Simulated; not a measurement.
# MgZrH4: one candidate of a structure search

Aim: relax a trial structure of MgZrH4 and see where it ends.

Computed with an electronic-structure code (DFT PBE, scalar-relativistic, plane waves, PAW, unless a step's input says otherwise).

## 1. The system as given

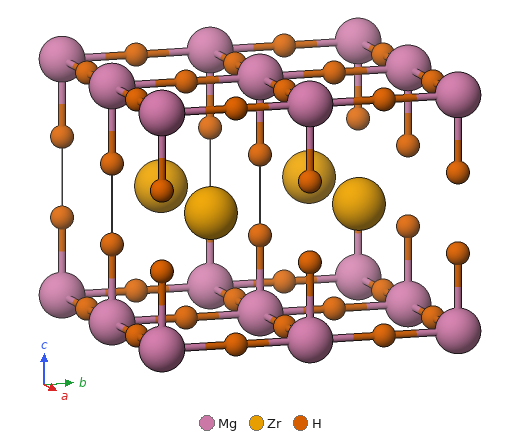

The starting structure, seen slightly off an axis (magnesium pink, zirconium amber, hydrogen orange). 2×2×1 cells are drawn. Atoms on the faces are drawn again on the opposite ones.

Coordinates:

```xyz
6
Lattice="3.9227 0.0000 0.0000 0.0000 3.9227 0.0000 0.0000 0.0000 6.0273" Properties=species:S:1:pos:R:3 pbc="T T T"
Mg    0.0000    0.0000    0.0000
Zr    1.9613    1.9613    3.0136
H     0.0000    0.0000    4.0461
H     1.9613    0.0000    0.0000
H     0.0000    1.9613    0.0000
H     0.0000    0.0000    1.9811
```

The cell is invented: perovskite family, Dion-Jacobson layers, n = 1 (P4/mmm, No. 123). Its size is a rough estimate.

## 2. Probe: one point on a coarse mesh

input.yaml reads:

```yaml
crystal:
  lattice:
    - [3.92265059, 0.0, 0.0]
    - [0.0, 3.92265059, 0.0]
    - [0.0, 0.0, 6.0272835]
  atoms:
    - { symbol: Mg, position: [0.0, 0.0, 0.0] }
    - { symbol: Zr, position: [0.5, 0.5, 0.5] }
    - { symbol: H, position: [0.0, 0.0, 0.67130521] }
    - { symbol: H, position: [0.5, 0.0, 0.0] }
    - { symbol: H, position: [0.0, 0.5, 0.0] }
    - { symbol: H, position: [0.0, 0.0, 0.32869479] }
basis:
  ecutwfc: 420
kpoints:
  mp_grid: { grid: [4, 4, 4] }
hamiltonian:
  xc: pbe
scf:
  occupations: { method: gaussian, width: 0.1 }
  lower_state_search: "off"
output:
  forces: true
  stress: true
  eigenvalues: true
```

Command:

```sh
> dft run input.yaml --threads 1 --pin off --max-ram 2048MiB --backend cpu --events-out ev --progress --plain --runs-dir out
```

Output, shortened:

```text
[...]
SCF converged after 8 iterations
Free energy (F): -6166.803996 eV
[...]
E sigma→0 (E₀):  -6166.793208 eV
Entropy (-TS):   -0.021575 eV (-3.596 meV/atom)
Fermi energy:    3.735055 eV
[...]
--- Forces (eV/Å), atoms counted from 1 ---
  atom   1  Mg     0.00000000     0.00000000     0.00000000
  atom   2  Zr     0.00000000    -0.00000000     0.00000000
  atom   3  H      0.00000000     0.00000000    -0.46406985
  atom   4  H      0.00000000    -0.00000000     0.00000000
  atom   5  H      0.00000000     0.00000000     0.00000000
  atom   6  H      0.00000000     0.00000000     0.46406985
[...]
--- Stress (GPa, compression-positive) ---
      -16.650772       0.000000       0.000000
        0.000000     -16.650772       0.000000
        0.000000       0.000000      -4.563214
  P = ⅓ Tr σ = -12.6216 GPa (-126.216 kbar)
--- Band table (eV; the first three rows and the last of 18) ---
  k-point 0: bands = ["-71.0615", "-47.2402", "-37.8384", "-37.8022", "-37.8022", "-25.4022", "-24.9733", "-24.9733", "-2.7930", "0.2643", "1.1437", "2.6301", "3.7240", "4.3572", "4.3572", "4.4315", "5.0850", "6.6634", "8.8310"]
[...]
```

Run time: 2.3 s. Hardware: 1 thread of Arm Neoverse V1, shared host; peak memory 0.33 GiB.

Read-out: pressure -12.6 GPa, largest force 0.46 eV/Å, gap on this mesh none (metal). A guess like this is first relaxed loosely on the coarse mesh.

## 3. A loose first relaxation

Edit input.yaml of step 2 so:

```diff
@@ -25 +25,6 @@
   eigenvalues: true
+relax:
+  adjacent_minimum: "off"
+  f_tol: 0.04
+  max_steps: 70
+  cell: { stress_tol: 0.4 }
```

Command:

```sh
> dft run input.yaml --threads 1 --pin off --max-ram 2048MiB --backend cpu --events-out ev --progress --plain --runs-dir out
```

Output:

```text
Warning: RAYON_NUM_THREADS=1 ignored (pool sized by the plan → 1); use --threads N
Engine: dft, aarch64-unknown-linux-gnu
Pseudopotentials: kind: paw
Pseudopotential: Mg, paw, valence charge 10, recommended cutoff 420 eV (normal), Mg.paw
Pseudopotential: Zr, paw, valence charge 12, recommended cutoff 420 eV (normal), Zr.paw
Pseudopotential: H, paw, valence charge 1, recommended cutoff 420 eV (normal), H.paw
Functional definition: PBE
  parameter kappa = 0.804
  parameter beta = 0.06672455060314922
  exchange = pbe_x(kappa = kappa, mu = beta*pi^2/3)
  correlation = pbe_c(beta = beta)
Crystal: 6 atoms, lattice volume = 92.743 Å³
Basis set: ecut = 420 eV, 1813 PW (Γ), exchange–correlation on 54×54×90 points (8 copies of the dense FFT grid, shifted against one another)
Bands: 19, of which v1, the nominal top of the filled ones, is band 13 counted from 1 (12 counted from 0)
Symmetry: 16 space group operations
Space group: P4/mmm (ITA 123), of the structure as read, at distance tolerance 4.5e-5 Å
k-points: 18 of 64
Non-local potential: Mg, projectors of the file, l = 0: 3, l = 1: 2, l = 2: 1
Non-local potential: Zr, projectors of the file, l = 0: 3, l = 1: 2, l = 2: 2, l = 3: 2
Non-local potential: H, projectors of the file, l = 0: 2, l = 1: 1
PAW form: soft (Blöchl's): semilocal exchange-correlation on the pseudo side does not see the compensation charge
PAW one-centre angular grid: Mg, 110 points (default); XC on 64 Gauss nodes
PAW one-centre angular grid: Zr, 590 points (default); XC on 64 Gauss nodes
PAW one-centre angular grid: H, 110 points (default); XC on 64 Gauss nodes
Initial density: superposition of atomic densities (neutral atoms: chi_scale 0, normalization atom), corrected by the library's trained network
Initial wavefunctions: pseudopotential atomic-orbital guess
Functional: x = pbe(κ = 0.804, μ = 0.2195149727645171), c = pbe(β = 0.06672455060314922)
SCF iter   1: F=—  HF=-6166.825095 eV  |F-HF|=—  |Δ(HF+E_count)|=         —  Δρ=7.98e-3  dr2=1.35e-1  ethr=1.77e-3  ⟨swp⟩=5.3  Hψ=1573  notcnv=0
preconditioner: auto → Kerker (q_TF=auto, 2.207 Å⁻¹)  [metal: Δε(μ)=0.026 eV  Ē_g=4.204 eV  σ=0.100 eV  W_gap=0.14  n_scr=16 (ndim 8)  ℏωp=12.2 eV  f_vac=0.000  D(μ)=4.08/eV (n_scr^D=36)]
SCF iter   2: F=—  HF=-6166.803555 eV  |F-HF|=—  |Δ(HF+E_count)|=   2.15e-2  Δρ=3.01e-3  dr2=1.53e-2  ethr=5.18e-4  ⟨swp⟩=1.9  Hψ=523  notcnv=0  defer=1
SCF iter   3: F=—  HF=-6166.803309 eV  |F-HF|=—  |Δ(HF+E_count)|=   2.46e-4  Δρ=1.38e-3  dr2=1.93e-3  ethr=5.87e-5  ⟨swp⟩=1.4  Hψ=360  notcnv=0  defer=1
SCF iter   4: F=—  HF=-6166.803886 eV  |F-HF|=—  |Δ(HF+E_count)|=   5.77e-4  Δρ=4.00e-4  dr2=3.00e-4  ethr=7.42e-6  ⟨swp⟩=2.2  Hψ=447  notcnv=0  defer=1
SCF iter   5: F=—  HF=-6166.803909 eV  |F-HF|=—  |Δ(HF+E_count)|=   2.28e-5  Δρ=1.48e-4  dr2=2.85e-5  ethr=1.15e-6  ⟨swp⟩=2.3  Hψ=561  notcnv=0  defer=1
SCF iter   6: F=—  HF=-6166.803995 eV  |F-HF|=—  |Δ(HF+E_count)|=   8.59e-5  Δρ=5.51e-5  dr2=9.48e-6  ethr=1.10e-7  ⟨swp⟩=2.0  Hψ=510  notcnv=0  defer=1
SCF iter   7: F=—  HF=-6166.803995 eV  |F-HF|=—  |Δ(HF+E_count)|=   4.74e-7  Δρ=2.07e-5  dr2=6.75e-7  ethr=3.65e-8  ⟨swp⟩=1.9  Hψ=373  notcnv=0  defer=1
SCF iter   8: F=-6166.803996 eV  HF=-6166.803996 eV  |F-HF|=1.58e-9  |Δ(HF+E_count)|=   2.07e-7  Δρ=7.39e-6  dr2=9.25e-8  ethr=3.85e-10  ⟨swp⟩=7.1  Hψ=1453  notcnv=0
SCF 1 converged in 8 iterations: F = -6166.803996 eV  dr2 = 9.25e-8
relax step   1: F+E_penalty+E_count = -6166.80399564 eV  Δ(F+E_penalty+E_count) = +0.000e0 eV  max|allowed force component| = 4.641e-1 eV/Å  Δτ_max = 0.0000 Å  P = -12.622 GPa  Ω = 92.743 Å³  (8 SCF iters, dr2 threshold 1.00e-7 eV, accepted)
Crystal: 6 atoms, lattice volume = 82.682 Å³
Basis set: ecut = 420 eV, 1611 PW (Γ), exchange–correlation on 54×54×90 points (8 copies of the dense FFT grid, shifted against one another)
Initial density: handed on by an earlier stage of this run
Initial wavefunctions: those handed on with the density
iter 1 solved again at ethr=3.38e-4 eV; its pass at ethr=3.10e-3 eV (dr2=8.80e-2 eV) is discarded
SCF iter   1: F=—  HF=-6167.802548 eV  |F-HF|=—  |Δ(HF+E_count)|=         —  Δρ=9.39e-3  dr2=8.89e-2  ethr=3.38e-4  ⟨swp⟩=1.0  Hψ=1901  notcnv=0
preconditioner: auto → Kerker (q_TF=auto, 2.250 Å⁻¹)  [metal: Δε(μ)=0.070 eV  Ē_g=4.727 eV  σ=0.100 eV  W_gap=0.35  n_scr=16 (ndim 8)  ℏωp=12.9 eV  f_vac=0.000  D(μ)=2.97/eV (n_scr^D=20)]
SCF iter   2: F=—  HF=-6167.783698 eV  |F-HF|=—  |Δ(HF+E_count)|=   1.89e-2  Δρ=4.34e-3  dr2=2.00e-2  ethr=3.38e-4  ⟨swp⟩=1.1  Hψ=352  notcnv=0
SCF iter   3: F=—  HF=-6167.779530 eV  |F-HF|=—  |Δ(HF+E_count)|=   4.17e-3  Δρ=1.05e-3  dr2=2.27e-3  ethr=7.70e-5  ⟨swp⟩=2.1  Hψ=431  notcnv=0
SCF iter   4: F=—  HF=-6167.779488 eV  |F-HF|=—  |Δ(HF+E_count)|=   4.21e-5  Δρ=3.90e-4  dr2=2.79e-4  ethr=8.72e-6  ⟨swp⟩=1.9  Hψ=405  notcnv=0
SCF iter   5: F=—  HF=-6167.779598 eV  |F-HF|=—  |Δ(HF+E_count)|=   1.10e-4  Δρ=1.19e-4  dr2=3.40e-5  ethr=1.07e-6  ⟨swp⟩=2.0  Hψ=432  notcnv=0
SCF iter   6: F=—  HF=-6167.779602 eV  |F-HF|=—  |Δ(HF+E_count)|=   4.07e-6  Δρ=3.62e-5  dr2=1.42e-6  ethr=1.31e-7  ⟨swp⟩=2.0  Hψ=417  notcnv=0
SCF iter   7: F=-6167.779603 eV  HF=-6167.779603 eV  |F-HF|=3.60e-8  |Δ(HF+E_count)|=   5.14e-7  Δρ=1.09e-5  dr2=1.23e-7  ethr=2.31e-9  ⟨swp⟩=5.4  Hψ=1467  notcnv=0
SCF 2 converged in 7 iterations: F = -6167.779603 eV  dr2 = 1.23e-7
relax step   2: F+E_penalty+E_count = -6167.77960272 eV  Δ(F+E_penalty+E_count) = -9.756e-1 eV  max|allowed force component| = 4.172e-1 eV/Å  Δτ_max = 0.0471 Å  P = -11.685 GPa  Ω = 82.682 Å³  energy of the carried Pulay correction = +5.576e-3 eV  (7 SCF iters, dr2 threshold 6.00e-7 eV, accepted)
Crystal: 6 atoms, lattice volume = 73.809 Å³
Basis set: ecut = 420 eV, 1447 PW (Γ), exchange–correlation on 54×54×90 points (8 copies of the dense FFT grid, shifted against one another)
iter 1 solved again at ethr=3.17e-4 eV; its pass at ethr=3.10e-3 eV (dr2=8.25e-2 eV) is discarded
SCF iter   1: F=—  HF=-6168.589653 eV  |F-HF|=—  |Δ(HF+E_count)|=         —  Δρ=1.02e-2  dr2=8.32e-2  ethr=3.17e-4  ⟨swp⟩=1.0  Hψ=1896  notcnv=0
preconditioner: auto → none  [insulator: Δε(μ)=0.100 eV  Ē_g=5.317 eV  σ=0.100 eV  W_gap=0.52  n_scr=16 (ndim 8)  ℏωp=13.7 eV  f_vac=0.000  D(μ)=2.97/eV (n_scr^D=20)  ε∞_Penn≈7.6]
SCF iter   2: F=—  HF=-6168.568410 eV  |F-HF|=—  |Δ(HF+E_count)|=   2.12e-2  Δρ=4.06e-3  dr2=1.25e-2  ethr=3.17e-4  ⟨swp⟩=1.2  Hψ=352  notcnv=0
SCF iter   3: F=—  HF=-6168.565633 eV  |F-HF|=—  |Δ(HF+E_count)|=   2.78e-3  Δρ=6.94e-4  dr2=7.60e-4  ethr=4.82e-5  ⟨swp⟩=2.1  Hψ=449  notcnv=0
SCF iter   4: F=—  HF=-6168.565499 eV  |F-HF|=—  |Δ(HF+E_count)|=   1.34e-4  Δρ=2.73e-4  dr2=3.69e-5  ethr=2.92e-6  ⟨swp⟩=2.0  Hψ=442  notcnv=0
SCF iter   5: F=—  HF=-6168.565578 eV  |F-HF|=—  |Δ(HF+E_count)|=   7.86e-5  Δρ=5.78e-5  dr2=1.68e-6  ethr=1.42e-7  ⟨swp⟩=2.4  Hψ=509  notcnv=0
SCF iter   6: F=-6168.565579 eV  HF=-6168.565579 eV  |F-HF|=2.31e-8  |Δ(HF+E_count)|=   9.02e-7  Δρ=7.53e-6  dr2=2.37e-8  ethr=2.31e-9  ⟨swp⟩=5.4  Hψ=1466  notcnv=0
SCF 3 converged in 6 iterations: F = -6168.565579 eV  dr2 = 2.37e-8
relax step   3: F+E_penalty+E_count = -6168.56557869 eV  Δ(F+E_penalty+E_count) = -7.860e-1 eV  max|allowed force component| = 2.887e-1 eV/Å  Δτ_max = 0.0480 Å  P = -8.933 GPa  Ω = 73.809 Å³  energy of the carried Pulay correction = +1.105e-2 eV  (6 SCF iters, dr2 threshold 6.00e-7 eV, accepted)
[... 12 lines left out ...]
relax step   4: F+E_penalty+E_count = -6169.01213152 eV  Δ(F+E_penalty+E_count) = -4.466e-1 eV  max|allowed force component| = 1.102e-1 eV/Å  Δτ_max = 0.0424 Å  P = -3.083 GPa  Ω = 65.534 Å³  energy of the carried Pulay correction = +1.672e-2 eV  (7 SCF iters, dr2 threshold 6.00e-7 eV, accepted)
[... 12 lines left out ...]
relax step   5: F+E_penalty+E_count = -6169.04564454 eV  Δ(F+E_penalty+E_count) = -3.351e-2 eV  max|allowed force component| = 7.923e-2 eV/Å  Δτ_max = 0.0328 Å  P = +1.102 GPa  Ω = 61.495 Å³  energy of the carried Pulay correction = +1.971e-2 eV  (7 SCF iters, dr2 threshold 6.00e-7 eV, accepted)
[... 9 lines left out ...]
relax step   6: F+E_penalty+E_count = -6169.05024778 eV  Δ(F+E_penalty+E_count) = -4.603e-3 eV  max|allowed force component| = 4.896e-2 eV/Å  Δτ_max = 0.0210 Å  P = +0.026 GPa  Ω = 62.141 Å³  energy of the carried Pulay correction = +1.922e-2 eV  (5 SCF iters, dr2 threshold 6.00e-7 eV, accepted)
[... 10 lines left out ...]
relax step   7: F+E_penalty+E_count = -6169.05020328 eV  Δ(F+E_penalty+E_count) = +4.450e-5 eV  max|allowed force component| = 3.327e-2 eV/Å  Δτ_max = 0.0141 Å  P = -0.183 GPa  Ω = 62.336 Å³  energy of the carried Pulay correction = +1.907e-2 eV  (5 SCF iters, dr2 threshold 1.50e-7 eV, accepted)
Basis set: ecut = 420 eV, 1235 PW (Γ), exchange–correlation on 48×48×80 points (8 copies of the dense FFT grid, shifted against one another)
Initial wavefunctions: pseudopotential atomic-orbital guess (no wavefunctions were taken with the density)
iter 1 solved again at ethr=1.47e-7 eV; its pass at ethr=3.10e-3 eV (dr2=3.82e-5 eV) is discarded
SCF iter   1: F=—  HF=-6169.042501 eV  |F-HF|=—  |Δ(HF+E_count)|=         —  Δρ=5.71e-4  dr2=2.09e-5  ethr=1.47e-7  ⟨swp⟩=2.9  Hψ=2342  notcnv=0
preconditioner: auto → Kerker (q_TF=auto, 2.358 Å⁻¹)  [metal: Δε(μ)=0.071 eV  Ē_g=6.200 eV  σ=0.100 eV  W_gap=0.38  n_scr=16 (ndim 8)  ℏωp=14.9 eV  f_vac=0.000  D(μ)=2.84/eV (n_scr^D=20)]
SCF iter   2: F=—  HF=-6169.042523 eV  |F-HF|=—  |Δ(HF+E_count)|=   2.21e-5  Δρ=2.97e-4  dr2=4.92e-6  ethr=8.02e-8  ⟨swp⟩=2.0  Hψ=421  notcnv=0
SCF iter   3: F=—  HF=-6169.042568 eV  |F-HF|=—  |Δ(HF+E_count)|=   4.53e-5  Δρ=2.34e-5  dr2=4.77e-8  ethr=1.89e-8  ⟨swp⟩=2.0  Hψ=436  notcnv=0
SCF iter   4: F=—  HF=-6169.042568 eV  |F-HF|=—  |Δ(HF+E_count)|=   2.49e-7  Δρ=2.30e-6  dr2=4.17e-9  ethr=1.48e-11  ⟨swp⟩=6.1  Hψ=1490  notcnv=0
SCF iter   5: F=-6169.042568 eV  HF=-6169.042568 eV  |F-HF|=6.82e-11  |Δ(HF+E_count)|=   1.75e-9  Δρ=6.76e-7  dr2=5.58e-10  ethr=1.48e-11  ⟨swp⟩=4.1  Hψ=982  notcnv=0
SCF 8 converged in 5 iterations: F = -6169.042568 eV  dr2 = 5.58e-10
relax step   8: F+E_penalty+E_count = -6169.04256807 eV  Δ(F+E_penalty+E_count) = +7.635e-3 eV  max|allowed force component| = 3.462e-2 eV/Å  Δτ_max = 0.0000 Å  P = -0.278 GPa  Ω = 62.336 Å³  stress off target by 3.51e-1 GPa  SCF on the basis re-selected at this cell (its energy is not comparable with the rows above)  (5 SCF iters)
basis re-selected at this cell: Δ(F+E_penalty+E_count) = +7.635e-3 eV, ΔP = -0.095 GPa vs the last step (what re-selecting the basis moved, of the pressure what is left beyond the Pulay correction that the steps carried, after the strain that the cell walked since its last selection, with what the two solves' SCF thresholds leave and, on support functions, any second-order correction that the steps lacked; it is no measure of the basis error at this ecutwfc). The dense FFT grid was sized anew with the basis: this SCF ran on 24×24×40 points, the steps before it on 27×27×45, so part of this shift can come from that change (see relax.cell in the input reference). This SCF's stress stands 3.51e-1 GPa from its target on what of the cell is left free (relax.cell.stress_tol is 4.00e-1 GPa) and its largest allowed force component is 3.46e-2 eV/Å (relax.f_tol is 4.00e-2 eV/Å): within both
SCF converged after 5 iterations
Free energy (F): -6169.042568 eV
Harris-Foulkes:  -6169.042568 eV  (|F-HF|=6.82e-11)
Internal energy: -6169.028356 eV  (E = F + TS)
E sigma→0 (E₀):  -6169.035462 eV
Entropy (-TS):   -0.014212 eV (-2.369 meV/atom)
Fermi energy:    7.366764 eV
--- Per-component energies (eV) ---
  E_band       = -506.973044
  E_kinetic    = 460.973025
  E_local      = -2460.440339  (includes V_loc(G=0)·N_el)
  E_nonlocal   = 181.219543
  E_hartree    = 846.371755
  E_xc         = -225.968696
  E_vxc        = -273.978672  (∫ρ·V_xc dr)
  E_paw        = -3246.787729  (= ΣΔE_a)
  E_vpaw       = -107.485766  (= ΣTr[D̂ρ^β])
  E_aug_tail   = -0.004877  (compensation charges beyond the density's cutoff)
  E_ewald      = -1724.391039
  E_smearing   = -0.014212  (= −TS)
  E_closure    = -0.000000  (closes the sum)
  Σ components = -6169.042568   (vs F -6169.042568, Δ=0.00e0)
--- Forces (eV/Å), atoms counted from 1 ---
  atom   1  Mg     0.00000000     0.00000000     0.00000000
  atom   2  Zr     0.00000000     0.00000000     0.00000000
  atom   3  H      0.00000000     0.00000000     0.03461924
  atom   4  H      0.00000000     0.00000000     0.00000000
  atom   5  H      0.00000000     0.00000000     0.00000000
  atom   6  H      0.00000000     0.00000000    -0.03461924
  max |Σ_I F_I| component: 6.94e-18 eV/Å
--- Stress (GPa, compression-positive) ---
       -0.351167       0.000000       0.000000
        0.000000      -0.351167       0.000000
        0.000000       0.000000      -0.132015
  P = ⅓ Tr σ = -0.2781 GPa (-2.781 kbar)
--- Band table (eV; the first three rows and the last of 18) ---
  k-point 0: bands = ["-66.8003", "-42.7729", "-33.6061", "-33.5261", "-33.5261", "-20.9660", "-20.4238", "-20.4238", "-1.3865", "1.5419", "3.7876", "5.7222", "7.3371", "8.4332", "9.0017", "9.0017", "10.2606", "13.5794", "13.8551"]
  k-point 1: bands = ["-66.8003", "-42.7729", "-33.6061", "-33.5261", "-33.5261", "-20.9664", "-20.4238", "-20.4238", "-1.1252", "0.7754", "4.7124", "5.7983", "7.2081", "7.7914", "8.9676", "8.9676", "10.2612", "13.6757", "14.1598"]
  k-point 2: bands = ["-66.8003", "-42.7729", "-33.6061", "-33.5261", "-33.5261", "-20.9667", "-20.4238", "-20.4238", "-0.5451", "-0.1368", "5.8890", "6.0475", "6.5797", "7.0662", "8.9346", "8.9346", "10.2618", "13.7162", "14.8424"]
  k-point 17: bands = ["-66.7983", "-42.7091", "-33.6036", "-33.5475", "-33.5475", "-20.8860", "-20.7560", "-20.7560", "0.6866", "3.9386", "3.9386", "5.5003", "7.7392", "7.7392", "8.5853", "9.9659", "9.9659", "10.4556", "11.4916"]
--- Relaxed structure (7 steps of the walk, 7 accepted, 1 SCFs on fresh bases) ---
  F+E_penalty+E_count = -6169.04256807 eV   max|allowed force component| = 3.462e-2 eV/Å   (the final SCF, on the basis selected at the relaxed cell)
  cell:  # Å, volume = 62.3355 Å³
    - [3.291792072286738, -1.3352107117784127e-33, 0.0]
    - [-1.3352107117784127e-33, 3.291792072286738, 0.0]
    - [0.0, 0.0, 5.75268597731986]
  atoms:
    - { symbol: Mg, position: [-1.1206598548011589e-35, -3.8097840148066865e-36, -9.593727566638198e-20] }
    - { symbol: Zr, position: [0.5, 0.5, 0.49999999999999994] }
    - { symbol: H, position: [-7.047201422249916e-36, -2.017767097511669e-37, 0.6441814156298701] }
    - { symbol: H, position: [0.5, -2.3773691544941093e-37, -9.593727566638198e-20] }
    - { symbol: H, position: [-4.11794299974844e-35, 0.5, -9.593727566638198e-20] }
    - { symbol: H, position: [-4.170384966391694e-36, 1.1287509010832603e-36, 0.35581858437013] }
```

It took 19 s on 1 thread of Arm Neoverse V1, shared host; peak memory 0.35 GiB.

The steps of the relaxation:

```
step  energy from step 1 (eV/cell)  largest force component (eV/Å)  pressure (GPa)  volume (Å³)
   1                        0.0000                          0.4641          -12.62        92.74
   2                       -0.9756                          0.4172          -11.68        82.68
   3                       -1.7616                          0.2888           -8.93        73.81
   4                       -2.2081                          0.1102           -3.08        65.53
   5                       -2.2416                          0.0792            1.10        61.49
   6                       -2.2463                          0.0490            0.03        62.14
   7                       -2.2462                          0.0333           -0.18        62.34
   8                       -2.2386                          0.0346           -0.28        62.34
```

Step 1 is the start. Step 8 repeats the geometry before it on a plane-wave basis chosen anew for that cell, so its energy need not be comparable with the rows above.

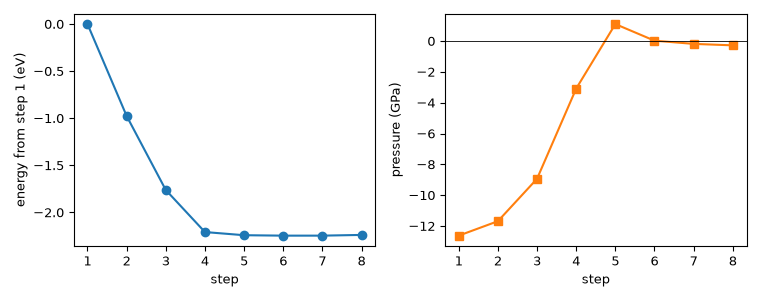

Energy and pressure along the relaxation.

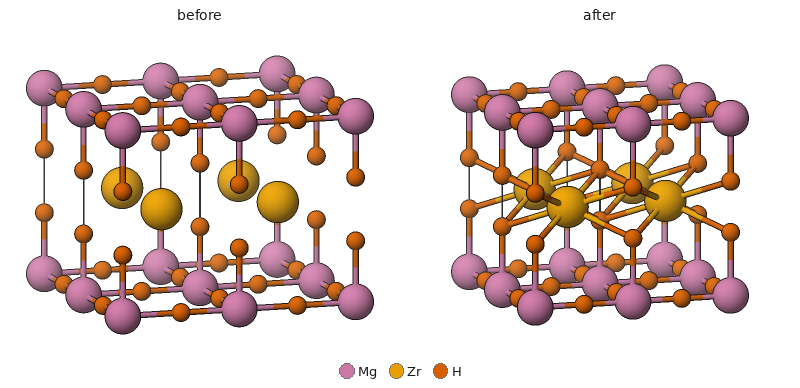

The structure before (left) and after (right) the relaxation, drawn at the same scale.

|  | before | after | change |
| --- | --- | --- | --- |
| a (Å) | 3.923 | 3.292 | -16.1 % |
| b (Å) | 3.923 | 3.292 | -16.1 % |
| c (Å) | 6.027 | 5.753 | -4.6 % |
| volume (Å³/atom) | 15.46 | 10.39 | -32.8 % |
| shortest distance (Å) | 1.961 | 1.646 | -16.1 % |
| space group (0.01 Å) | P4/mmm | P4/mmm | same |

Forces and stress were held to the start's 16 operations: a distortion of lower symmetry was not tested.

(Continued in part 2 of 2.)
